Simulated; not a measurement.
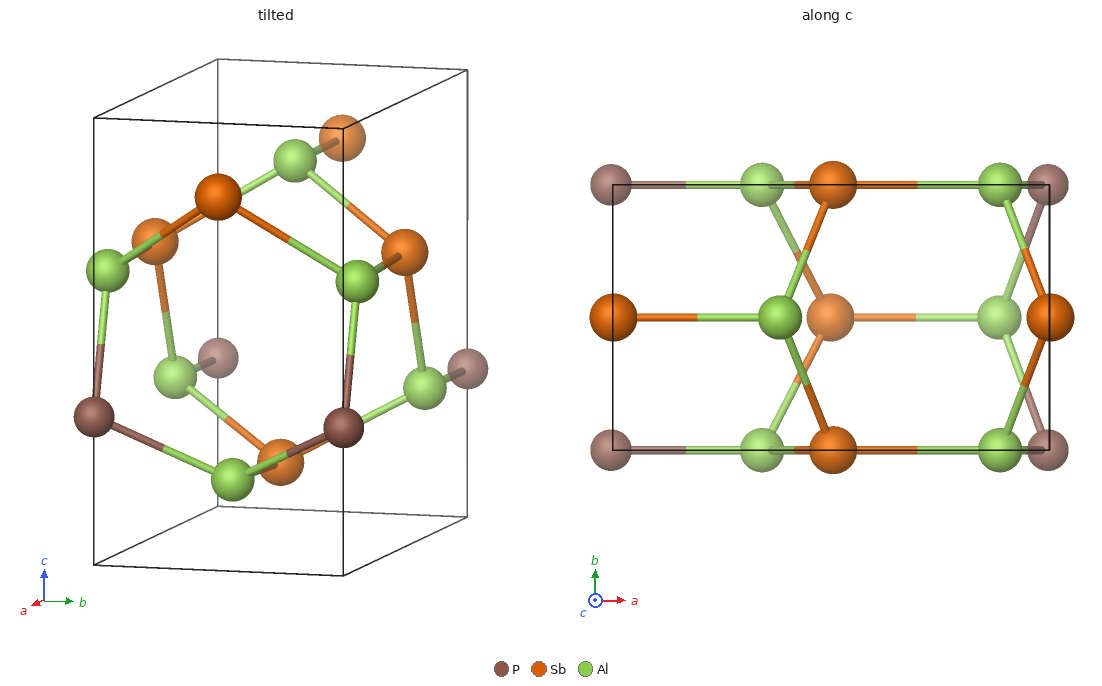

Drawn in the ball-and-stick manner and seen slightly off an axis and along the c axis. The outline marks the conventional unit cell.

Al$_{4}$Sb$_{3}$P, space group Pm (No. 6), a = 6.96 Å, b = 4.23 Å, c = 7.33 Å, α = 90.00°, β = 90.03°, γ = 90.00°.

Level of theory: DFT, r2SCAN, plane waves, PAW. Settings were a 500 eV plane-wave basis, k-points about 0.25 Å⁻¹ apart, no spin polarisation.

### Does it come out as a metal, or with a gap?

A semiconductor at this level, with a gap of 0.80 eV, direct.

Provenance: a structure type filled with these elements by a generator (whether the compound takes this form wasn't checked). Earlier steps of the study, as a rule a relaxation of our own, may have changed the cell and positions, so they can lie some per cent off the listed ones. It was run through an electronic-structure code as a DFT input.

Cost: the run behind this (8 atoms in its input) took 3.3 min on 4 threads of AMD EPYC 9R45 (Zen 5), with a peak memory of 4.2 GiB. The host was shared with other jobs. The program was a development build.
